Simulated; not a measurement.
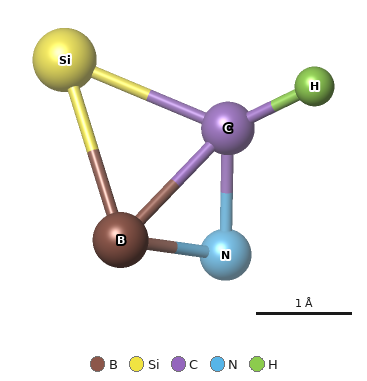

Figure 1. The structure as given in the input (ball-and-stick view, seen on its broad side). Bond lengths as drawn: B–C 1.71 Å, B–N 1.40 Å, B–Si 2.09 Å, C–H 1.09 Å, C–N 1.37 Å and C–Si 1.87 Å.

## CHBNSi: molecular dynamics (part 1 of 2)

System: CHBNSi, multiplicity 2.
Method: UKS PBE-D4/def2-SVP.

One setting was made poor on purpose. It belongs to a series of runs on one base structure; here: dynamics from the last frame of an earlier run.

**Log**
```
Engine: dft, aarch64-unknown-linux-gnu
Functional definition: PBE
  parameter kappa = 0.804
  parameter beta = 0.06672455060314922
  exchange = pbe_x(kappa = kappa, mu = beta*pi^2/3)
  correlation = pbe_c(beta = beta)
738 factors; their error is unknown
mean field evaluation 1: about -11064.4747 eV, gradient 5.2e1 eV
mean field evaluation 2: about -10872.4327 eV, gradient 1.5e2 eV
mean field evaluation 4: about -11071.4706 eV, gradient 4.1e1 eV
mean field evaluation 8: about -11079.8689 eV, gradient 4.4e-1 eV
mean field evaluation 16: about -11079.8103 eV, gradient 2.2e-3 eV
mean field -11079.81027909 eV, -407.1755175914 hartree, gradient 4.7e-5 eV, S^2 0.767818; 1 other end points of the search recorded, 0 dependent functions left out
the calculation of the forces begins
reference -11079.81030662 eV, -407.1755186032 hartree; 17, 16 occupied and 48, 49 virtual orbitals, 738 factors
md step     0: t =     0.00 fs  T =   500.0 K  F+E_penalty+E_count = -11079.92833112 eV  E_kin = 0.193890 eV  conserved = -11079.73444112 eV  (48 SCF iters)
these checks for a lower state are left out or cut short: starts, cluster_reference, orbital_swaps, neighbouring_geometries, increment
738 factors; their error is unknown
mean field evaluation 32: about -11079.8007 eV, gradient 1.4e-5 eV
mean field -11079.80070003 eV, -407.1751655676 hartree, gradient 1.4e-5 eV, S^2 0.768107; 0 other end points of the search recorded, 0 dependent functions left out
the calculation of the forces begins
reference -11079.80072746 eV, -407.1751665753 hartree; 17, 16 occupied and 48, 49 virtual orbitals, 738 factors
md step     1: t =     1.00 fs  T =   480.1 K  F+E_penalty+E_count = -11079.91871636 eV  E_kin = 0.186184 eV  conserved = -11079.73482441 eV  (39 SCF iters, 3 dispersion substeps)
[... from here on the SCF iterations and repeated set-up lines of each step are left out, up to the last step ...]
md step     2: t =     2.00 fs  T =   433.8 K  F+E_penalty+E_count = -11079.87962570 eV  E_kin = 0.168223 eV  conserved = -11079.73300691 eV  (39 SCF iters, 3 dispersion substeps)
md step     3: t =     3.00 fs  T =   462.5 K  F+E_penalty+E_count = -11079.82857199 eV  E_kin = 0.179341 eV  conserved = -11079.73087463 eV  (39 SCF iters, 3 dispersion substeps)
md step     4: t =     4.00 fs  T =   596.0 K  F+E_penalty+E_count = -11079.78670349 eV  E_kin = 0.231122 eV  conserved = -11079.72959842 eV  (39 SCF iters, 3 dispersion substeps)
md step     5: t =     5.00 fs  T =   619.4 K  F+E_penalty+E_count = -11079.77511690 eV  E_kin = 0.240185 eV  conserved = -11079.72987111 eV  (40 SCF iters, 3 dispersion substeps)
md step     6: t =     6.00 fs  T =   473.3 K  F+E_penalty+E_count = -11079.79267774 eV  E_kin = 0.183532 eV  conserved = -11079.73163119 eV  (40 SCF iters, 3 dispersion substeps)
md step     7: t =     7.00 fs  T =   405.0 K  F+E_penalty+E_count = -11079.81397067 eV  E_kin = 0.157050 eV  conserved = -11079.73377228 eV  (40 SCF iters, 3 dispersion substeps)
md step     8: t =     8.00 fs  T =   442.1 K  F+E_penalty+E_count = -11079.81622072 eV  E_kin = 0.171424 eV  conserved = -11079.73462456 eV  (40 SCF iters, 3 dispersion substeps)
md step     9: t =     9.00 fs  T =   518.4 K  F+E_penalty+E_count = -11079.78626941 eV  E_kin = 0.201012 eV  conserved = -11079.73195784 eV  (39 SCF iters, 3 dispersion substeps)
md step    10: t =    10.00 fs  T =   574.8 K  F+E_penalty+E_count = -11079.75255554 eV  E_kin = 0.222885 eV  conserved = -11079.72731006 eV  (40 SCF iters, 3 dispersion substeps)
md step    11: t =    11.00 fs  T =   587.1 K  F+E_penalty+E_count = -11079.77711950 eV  E_kin = 0.227650 eV  conserved = -11079.72916968 eV  (39 SCF iters, 3 dispersion substeps)
md step    12: t =    12.00 fs  T =   494.7 K  F+E_penalty+E_count = -11079.83161569 eV  E_kin = 0.191839 eV  conserved = -11079.73408224 eV  (39 SCF iters, 3 dispersion substeps)
md step    13: t =    13.00 fs  T =   389.1 K  F+E_penalty+E_count = -11079.85480830 eV  E_kin = 0.150892 eV  conserved = -11079.73529292 eV  (39 SCF iters, 3 dispersion substeps)
md step    14: t =    14.00 fs  T =   386.6 K  F+E_penalty+E_count = -11079.84598118 eV  E_kin = 0.149899 eV  conserved = -11079.73398389 eV  (41 SCF iters, 3 dispersion substeps)
md step    15: t =    15.00 fs  T =   532.4 K  F+E_penalty+E_count = -11079.82100323 eV  E_kin = 0.206454 eV  conserved = -11079.73190443 eV  (41 SCF iters, 3 dispersion substeps)
md step    16: t =    16.00 fs  T =   670.9 K  F+E_penalty+E_count = -11079.79972997 eV  E_kin = 0.260173 eV  conserved = -11079.73031193 eV  (39 SCF iters, 3 dispersion substeps)
md step    17: t =    17.00 fs  T =   527.3 K  F+E_penalty+E_count = -11079.80738904 eV  E_kin = 0.204487 eV  conserved = -11079.73022593 eV  (39 SCF iters, 3 dispersion substeps)
md step    18: t =    18.00 fs  T =   418.2 K  F+E_penalty+E_count = -11079.84253352 eV  E_kin = 0.162167 eV  conserved = -11079.73166521 eV  (40 SCF iters, 3 dispersion substeps)
md step    19: t =    19.00 fs  T =   458.6 K  F+E_penalty+E_count = -11079.88530522 eV  E_kin = 0.177834 eV  conserved = -11079.73397702 eV  (41 SCF iters, 3 dispersion substeps)
md step    20: t =    20.00 fs  T =   521.7 K  F+E_penalty+E_count = -11079.90917365 eV  E_kin = 0.202316 eV  conserved = -11079.73552979 eV  (40 SCF iters, 3 dispersion substeps)
md step    21: t =    21.00 fs  T =   481.2 K  F+E_penalty+E_count = -11079.89544674 eV  E_kin = 0.186582 eV  conserved = -11079.73360753 eV  (40 SCF iters, 3 dispersion substeps)
md step    22: t =    22.00 fs  T =   459.5 K  F+E_penalty+E_count = -11079.87452606 eV  E_kin = 0.178199 eV  conserved = -11079.72999636 eV  (40 SCF iters, 3 dispersion substeps)
md step    23: t =    23.00 fs  T =   583.2 K  F+E_penalty+E_count = -11079.89554210 eV  E_kin = 0.226167 eV  conserved = -11079.73100643 eV  (63 SCF iters, 3 dispersion substeps)
md step    24: t =    24.00 fs  T =   596.4 K  F+E_penalty+E_count = -11079.94509025 eV  E_kin = 0.231255 eV  conserved = -11079.73491951 eV  (39 SCF iters, 3 dispersion substeps)
md step    25: t =    25.00 fs  T =   415.3 K  F+E_penalty+E_count = -11079.96729483 eV  E_kin = 0.161063 eV  conserved = -11079.73568978 eV  (40 SCF iters, 3 dispersion substeps)
md step    26: t =    26.00 fs  T =   347.7 K  F+E_penalty+E_count = -11079.96503400 eV  E_kin = 0.134820 eV  conserved = -11079.73460888 eV  (39 SCF iters, 3 dispersion substeps)
md step    27: t =    27.00 fs  T =   489.6 K  F+E_penalty+E_count = -11079.95933746 eV  E_kin = 0.189875 eV  conserved = -11079.73332952 eV  (40 SCF iters, 3 dispersion substeps)
md step    28: t =    28.00 fs  T =   726.0 K  F+E_penalty+E_count = -11079.96773437 eV  E_kin = 0.281509 eV  conserved = -11079.73269096 eV  (38 SCF iters, 3 dispersion substeps)
md step    29: t =    29.00 fs  T =   551.9 K  F+E_penalty+E_count = -11079.99814984 eV  E_kin = 0.213997 eV  conserved = -11079.73321233 eV  (39 SCF iters, 3 dispersion substeps)
md step    30: t =    30.00 fs  T =   365.8 K  F+E_penalty+E_count = -11080.03423552 eV  E_kin = 0.141837 eV  conserved = -11079.73442326 eV  (40 SCF iters, 3 dispersion substeps)
md step    31: t =    31.00 fs  T =   388.9 K  F+E_penalty+E_count = -11080.06500650 eV  E_kin = 0.150794 eV  conserved = -11079.73554853 eV  (40 SCF iters, 3 dispersion substeps)
md step    32: t =    32.00 fs  T =   551.7 K  F+E_penalty+E_count = -11080.08357049 eV  E_kin = 0.213938 eV  conserved = -11079.73560831 eV  (39 SCF iters, 3 dispersion substeps)
md step    33: t =    33.00 fs  T =   610.5 K  F+E_penalty+E_count = -11080.08674046 eV  E_kin = 0.236754 eV  conserved = -11079.73371039 eV  (38 SCF iters, 3 dispersion substeps)
md step    34: t =    34.00 fs  T =   481.5 K  F+E_penalty+E_count = -11080.09767661 eV  E_kin = 0.186735 eV  conserved = -11079.73263945 eV  (39 SCF iters, 3 dispersion substeps)
md step    35: t =    35.00 fs  T =   437.8 K  F+E_penalty+E_count = -11080.12883810 eV  E_kin = 0.169776 eV  conserved = -11079.73417478 eV  (40 SCF iters, 3 dispersion substeps)
md step    36: t =    36.00 fs  T =   493.6 K  F+E_penalty+E_count = -11080.16131979 eV  E_kin = 0.191418 eV  conserved = -11079.73570899 eV  (39 SCF iters, 3 dispersion substeps)
md step    37: t =    37.00 fs  T =   525.2 K  F+E_penalty+E_count = -11080.17601206 eV  E_kin = 0.203648 eV  conserved = -11079.73544357 eV  (38 SCF iters, 3 dispersion substeps)
md step    38: t =    38.00 fs  T =   487.3 K  F+E_penalty+E_count = -11080.17603770 eV  E_kin = 0.188961 eV  conserved = -11079.73423232 eV  (38 SCF iters, 3 dispersion substeps)
md step    39: t =    39.00 fs  T =   479.0 K  F+E_penalty+E_count = -11080.18011346 eV  E_kin = 0.185740 eV  conserved = -11079.73346907 eV  (38 SCF iters, 3 dispersion substeps)
md step    40: t =    40.00 fs  T =   535.2 K  F+E_penalty+E_count = -11080.20041292 eV  E_kin = 0.207528 eV  conserved = -11079.73370238 eV  (38 SCF iters, 3 dispersion substeps)
md step    41: t =    41.00 fs  T =   548.1 K  F+E_penalty+E_count = -11080.23299614 eV  E_kin = 0.212539 eV  conserved = -11079.73477871 eV  (36 SCF iters, 3 dispersion substeps)
md step    42: t =    42.00 fs  T =   472.0 K  F+E_penalty+E_count = -11080.26016227 eV  E_kin = 0.183020 eV  conserved = -11079.73576181 eV  (36 SCF iters, 3 dispersion substeps)
md step    43: t =    43.00 fs  T =   424.9 K  F+E_penalty+E_count = -11080.27215480 eV  E_kin = 0.164770 eV  conserved = -11079.73569808 eV  (36 SCF iters, 3 dispersion substeps)
md step    44: t =    44.00 fs  T =   477.7 K  F+E_penalty+E_count = -11080.27534701 eV  E_kin = 0.185243 eV  conserved = -11079.73468468 eV  (36 SCF iters, 3 dispersion substeps)
md step    45: t =    45.00 fs  T =   586.6 K  F+E_penalty+E_count = -11080.28500618 eV  E_kin = 0.227459 eV  conserved = -11079.73404031 eV  (36 SCF iters, 3 dispersion substeps)
md step    46: t =    46.00 fs  T =   560.9 K  F+E_penalty+E_count = -11080.30929648 eV  E_kin = 0.217497 eV  conserved = -11079.73486387 eV  (36 SCF iters, 3 dispersion substeps)
md step    47: t =    47.00 fs  T =   442.1 K  F+E_penalty+E_count = -11080.33369267 eV  E_kin = 0.171431 eV  conserved = -11079.73584709 eV  (36 SCF iters, 3 dispersion substeps)
md step    48: t =    48.00 fs  T =   410.9 K  F+E_penalty+E_count = -11080.34728593 eV  E_kin = 0.159320 eV  conserved = -11079.73598265 eV  (36 SCF iters, 3 dispersion substeps)
md step    49: t =    49.00 fs  T =   497.7 K  F+E_penalty+E_count = -11080.35201777 eV  E_kin = 0.193010 eV  conserved = -11079.73546117 eV  (36 SCF iters, 3 dispersion substeps)
md step    50: t =    50.00 fs  T =   595.5 K  F+E_penalty+E_count = -11080.35475152 eV  E_kin = 0.230936 eV  conserved = -11079.73484425 eV  (36 SCF iters, 3 dispersion substeps)
md step    51: t =    51.00 fs  T =   529.2 K  F+E_penalty+E_count = -11080.36341252 eV  E_kin = 0.205216 eV  conserved = -11079.73474372 eV  (36 SCF iters, 3 dispersion substeps)
md step    52: t =    52.00 fs  T =   436.3 K  F+E_penalty+E_count = -11080.37824460 eV  E_kin = 0.169192 eV  conserved = -11079.73522478 eV  (36 SCF iters, 3 dispersion substeps)
md step    53: t =    53.00 fs  T =   449.5 K  F+E_penalty+E_count = -11080.39300254 eV  E_kin = 0.174291 eV  conserved = -11079.73586173 eV  (36 SCF iters, 3 dispersion substeps)
md step    54: t =    54.00 fs  T =   529.4 K  F+E_penalty+E_count = -11080.40026302 eV  E_kin = 0.205309 eV  conserved = -11079.73601508 eV  (36 SCF iters, 3 dispersion substeps)
md step    55: t =    55.00 fs  T =   543.4 K  F+E_penalty+E_count = -11080.39712683 eV  E_kin = 0.210711 eV  conserved = -11079.73523325 eV  (36 SCF iters, 3 dispersion substeps)
md step    56: t =    56.00 fs  T =   483.3 K  F+E_penalty+E_count = -11080.39474633 eV  E_kin = 0.187423 eV  conserved = -11079.73448860 eV  (36 SCF iters, 3 dispersion substeps)
md step    57: t =    57.00 fs  T =   473.7 K  F+E_penalty+E_count = -11080.40369229 eV  E_kin = 0.183680 eV  conserved = -11079.73494720 eV  (35 SCF iters, 3 dispersion substeps)
md step    58: t =    58.00 fs  T =   516.2 K  F+E_penalty+E_count = -11080.41773182 eV  E_kin = 0.200158 eV  conserved = -11079.73587536 eV  (36 SCF iters, 3 dispersion substeps)
md step    59: t =    59.00 fs  T =   516.1 K  F+E_penalty+E_count = -11080.42342642 eV  E_kin = 0.200125 eV  conserved = -11079.73599931 eV  (36 SCF iters, 3 dispersion substeps)
md step    60: t =    60.00 fs  T =   470.4 K  F+E_penalty+E_count = -11080.41856252 eV  E_kin = 0.182426 eV  conserved = -11079.73538627 eV  (36 SCF iters, 3 dispersion substeps)
md step    61: t =    61.00 fs  T =   470.9 K  F+E_penalty+E_count = -11080.41248879 eV  E_kin = 0.182624 eV  conserved = -11079.73481929 eV  (36 SCF iters, 3 dispersion substeps)
md step    62: t =    62.00 fs  T =   534.6 K  F+E_penalty+E_count = -11080.41352935 eV  E_kin = 0.207308 eV  conserved = -11079.73478816 eV  (36 SCF iters, 3 dispersion substeps)
md step    63: t =    63.00 fs  T =   552.9 K  F+E_penalty+E_count = -11080.42228386 eV  E_kin = 0.214387 eV  conserved = -11079.73533598 eV  (36 SCF iters, 3 dispersion substeps)
md step    64: t =    64.00 fs  T =   478.4 K  F+E_penalty+E_count = -11080.43011054 eV  E_kin = 0.185508 eV  conserved = -11079.73593412 eV  (35 SCF iters, 3 dispersion substeps)
md step    65: t =    65.00 fs  T =   431.2 K  F+E_penalty+E_count = -11080.42979796 eV  E_kin = 0.167211 eV  conserved = -11079.73593904 eV  (36 SCF iters, 3 dispersion substeps)
md step    66: t =    66.00 fs  T =   479.0 K  F+E_penalty+E_count = -11080.42272354 eV  E_kin = 0.185761 eV  conserved = -11079.73528824 eV  (36 SCF iters, 3 dispersion substeps)
md step    67: t =    67.00 fs  T =   574.6 K  F+E_penalty+E_count = -11080.41722373 eV  E_kin = 0.222823 eV  conserved = -11079.73471931 eV  (36 SCF iters, 3 dispersion substeps)
md step    68: t =    68.00 fs  T =   553.9 K  F+E_penalty+E_count = -11080.42134427 eV  E_kin = 0.214793 eV  conserved = -11079.73512655 eV  (36 SCF iters, 3 dispersion substeps)
md step    69: t =    69.00 fs  T =   451.1 K  F+E_penalty+E_count = -11080.42910023 eV  E_kin = 0.174943 eV  conserved = -11079.73587272 eV  (36 SCF iters, 3 dispersion substeps)
md step    70: t =    70.00 fs  T =   424.0 K  F+E_penalty+E_count = -11080.43091652 eV  E_kin = 0.164406 eV  conserved = -11079.73605117 eV  (36 SCF iters, 3 dispersion substeps)
md step    71: t =    71.00 fs  T =   500.3 K  F+E_penalty+E_count = -11080.42465403 eV  E_kin = 0.194014 eV  conserved = -11079.73562361 eV  (36 SCF iters, 3 dispersion substeps)
md step    72: t =    72.00 fs  T =   580.7 K  F+E_penalty+E_count = -11080.41424894 eV  E_kin = 0.225190 eV  conserved = -11079.73503364 eV  (35 SCF iters, 3 dispersion substeps)
md step    73: t =    73.00 fs  T =   523.5 K  F+E_penalty+E_count = -11080.40817621 eV  E_kin = 0.202998 eV  conserved = -11079.73487967 eV  (36 SCF iters, 3 dispersion substeps)
md step    74: t =    74.00 fs  T =   444.2 K  F+E_penalty+E_count = -11080.40930999 eV  E_kin = 0.172265 eV  conserved = -11079.73530827 eV  (36 SCF iters, 3 dispersion substeps)
md step    75: t =    75.00 fs  T =   457.5 K  F+E_penalty+E_count = -11080.41132364 eV  E_kin = 0.177422 eV  conserved = -11079.73594537 eV  (35 SCF iters, 3 dispersion substeps)
md step    76: t =    76.00 fs  T =   525.3 K  F+E_penalty+E_count = -11080.40446876 eV  E_kin = 0.203684 eV  conserved = -11079.73610365 eV  (36 SCF iters, 3 dispersion substeps)
md step    77: t =    77.00 fs  T =   530.7 K  F+E_penalty+E_count = -11080.38445713 eV  E_kin = 0.205790 eV  conserved = -11079.73522287 eV  (48 SCF iters, 3 dispersion substeps)
md step    78: t =    78.00 fs  T =   480.5 K  F+E_penalty+E_count = -11080.36402749 eV  E_kin = 0.186332 eV  conserved = -11079.73429824 eV  (36 SCF iters, 3 dispersion substeps)
md step    79: t =    79.00 fs  T =   484.5 K  F+E_penalty+E_count = -11080.35643140 eV  E_kin = 0.187892 eV  conserved = -11079.73477153 eV  (36 SCF iters, 3 dispersion substeps)
md step    80: t =    80.00 fs  T =   526.3 K  F+E_penalty+E_count = -11080.35470677 eV  E_kin = 0.204078 eV  conserved = -11079.73584176 eV  (37 SCF iters, 3 dispersion substeps)
md step    81: t =    81.00 fs  T =   505.4 K  F+E_penalty+E_count = -11080.34255444 eV  E_kin = 0.195988 eV  conserved = -11079.73586542 eV  (36 SCF iters, 3 dispersion substeps)
md step    82: t =    82.00 fs  T =   452.3 K  F+E_penalty+E_count = -11080.31856003 eV  E_kin = 0.175405 eV  conserved = -11079.73497435 eV  (37 SCF iters, 3 dispersion substeps)
md step    83: t =    83.00 fs  T =   472.6 K  F+E_penalty+E_count = -11080.29409159 eV  E_kin = 0.183275 eV  conserved = -11079.73416551 eV  (36 SCF iters, 3 dispersion substeps)
md step    84: t =    84.00 fs  T =   566.5 K  F+E_penalty+E_count = -11080.27932919 eV  E_kin = 0.219665 eV  conserved = -11079.73408529 eV  (37 SCF iters, 3 dispersion substeps)
md step    85: t =    85.00 fs  T =   567.2 K  F+E_penalty+E_count = -11080.27679937 eV  E_kin = 0.219942 eV  conserved = -11079.73483021 eV  (36 SCF iters, 3 dispersion substeps)
md step    86: t =    86.00 fs  T =   456.1 K  F+E_penalty+E_count = -11080.27654873 eV  E_kin = 0.176862 eV  conserved = -11079.73563256 eV  (36 SCF iters, 3 dispersion substeps)
md step    87: t =    87.00 fs  T =   410.6 K  F+E_penalty+E_count = -11080.26913032 eV  E_kin = 0.159232 eV  conserved = -11079.73559395 eV  (36 SCF iters, 3 dispersion substeps)
md step    88: t =    88.00 fs  T =   491.8 K  F+E_penalty+E_count = -11080.25529313 eV  E_kin = 0.190708 eV  conserved = -11079.73459034 eV  (37 SCF iters, 3 dispersion substeps)
md step    89: t =    89.00 fs  T =   618.9 K  F+E_penalty+E_count = -11080.24699733 eV  E_kin = 0.239994 eV  conserved = -11079.73372693 eV  (36 SCF iters, 3 dispersion substeps)
md step    90: t =    90.00 fs  T =   555.8 K  F+E_penalty+E_count = -11080.25701964 eV  E_kin = 0.215520 eV  conserved = -11079.73449104 eV  (36 SCF iters, 3 dispersion substeps)
```

Time and hardware: the PBE-D4/def2-SVP dynamics run behind this (5 atoms in its input) needed 3.1 min on one thread of Arm Neoverse V2, with a peak memory of 0.13 GiB. The command was `dft run input.yaml --threads 1 --pin off --max-ram 2048MiB --backend cpu --events-out ev --progress --plain --runs-dir out`. The host was shared, so the time is rough. The program was a development build.
